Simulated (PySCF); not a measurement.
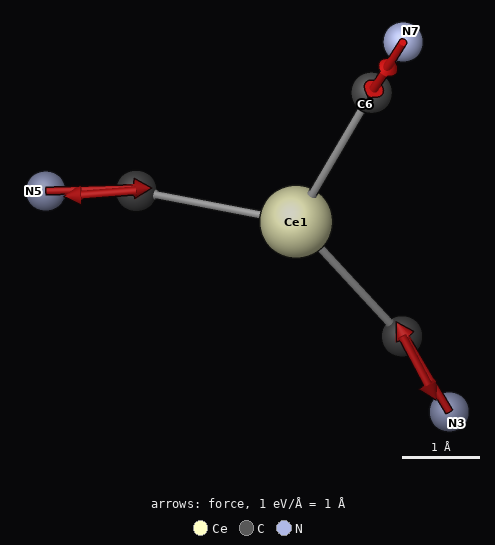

Starting geometry of CeC3N3 (charge +1) with the computed forces as red arrows. Style: ball-and-stick. Shown from a free direction.

The start is a saddle point found before, displaced along its imaginary mode.

Theory: RKS PBE, Ce lcecp-2-SVP with ECP46, C def2-SVP, N def2-SVP; non-relativistic Hamiltonian with scalar-relativistic core potentials; density fitting in PySCF 2.14.0.

Input
```
mol = gto.M(atom='''
Ce    -0.00000    -0.00000    -0.08393
C      2.28580     0.00002     0.25000
N      3.47146     0.00003     0.06529
C     -1.14292     1.97955     0.25000
N     -1.73576     3.00636     0.06529
C     -1.14288    -1.97957     0.25000
N     -1.73570    -3.00639     0.06529''',
    basis={'Ce': 'lcecp-2-SVP', 'C': 'def2-SVP', 'N': 'def2-SVP'},
    ecp={'Ce': 'lcecp-2-SVP'},
    charge=1, spin=0)
mf = dft.RKS(mol, xc='PBE')
mf.grids.atom_grid = (50, 194)  # f atoms: at least (60, 302), unpruned
mf = mf.density_fit()  # Ce AutoAux, C def2-universal-JKFIT, N def2-universal-JKFIT
mf.conv_tol = 1e-08; mf.max_cycle = 55
mf.kernel(dm0)
# quasi-Newton relaxation in Cartesian coordinates to a largest gradient under 0.00045 Eh/bohr, steps kept in the point group
```

Command:
```bash
OMP_NUM_THREADS=2 python run.py
```

### What follows when this structure is relaxed?

It isn't relaxed: the largest force vector, on N atoms, is 1.41 eV/Å. The final displacements follow the starting forces only in part (cosine between the two patterns 0.34). After 18 geometry steps the energy has fallen by 5.40 kcal/mol. Largest force component: 1.4 eV/Å at the start, 0.0013 eV/Å at the end. The atom that moves furthest after the best rigid fit is Ce1 (0.80 Å). Largest moves by element: Ce 0.80 Å, N 0.59 Å, C 0.30 Å. Among the contacts that change: Ce1–C2 2.310 → 2.274 Å, C2–N3 1.200 → 1.186 Å. Bond angles that change, for instance: Ce1–C4–N5 162.8° → 177.2°, C2–Ce1–C4 117.9° → 105.0°. Cost: 93 s on 2 threads of Arm Neoverse V2, on a shared host, peak memory 1.3 GiB.
